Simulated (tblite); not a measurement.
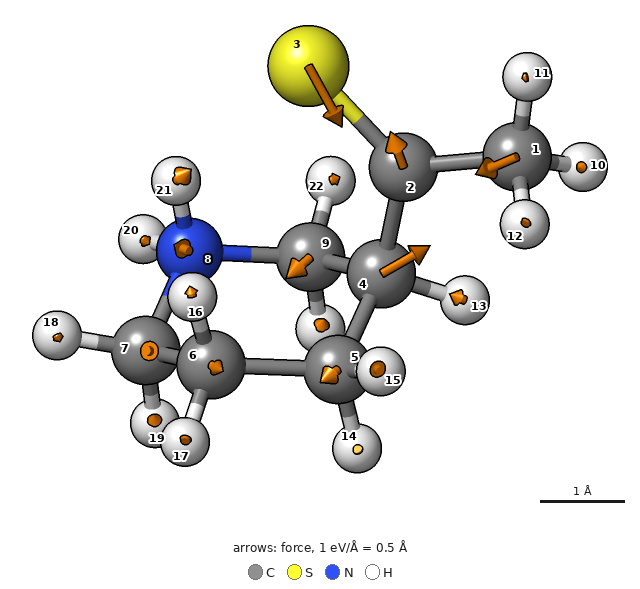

Starting geometry of C₇H₁₄NS (charge +1) with the computed forces as orange arrows. The picture is a ball-and-stick view, seen from a free direction.

Computed with GFN2-xTB geometry optimisation, gas phase in tblite 0.8.0. 

What follows when this structure is relaxed?

It isn't relaxed: the largest force vector, on the S atom, is 1.78 eV/Å. The final displacements have little in common with the starting forces (cosine between the two patterns 0.20). Over 85 geometry steps the energy falls by 8.59 kcal/mol. An H atom moves most after the best rigid fit: 0.47 Å. By element the largest moves are H 0.47 Å, S 0.26 Å, C 0.18 Å, N 0.08 Å. Among the contacts that change: H–S 2.498 → 1.952 Å, H–N 1.031 → 1.085 Å, C–C 1.526 → 1.477 Å, C–S 1.674 → 1.639 Å. Bond angles that change, for instance: C–N–H 108.8° → 102.5°, H–N–H 104.9° → 110.4°, C–C–C 112.2° → 108.8°.

The GFN2-xTB geometry optimisation behind this (23 atoms in its input) needed 0.74 s on one thread of Arm Neoverse V1, with a peak memory of 0.18 GiB. The host was shared with other jobs, which can slow a run.
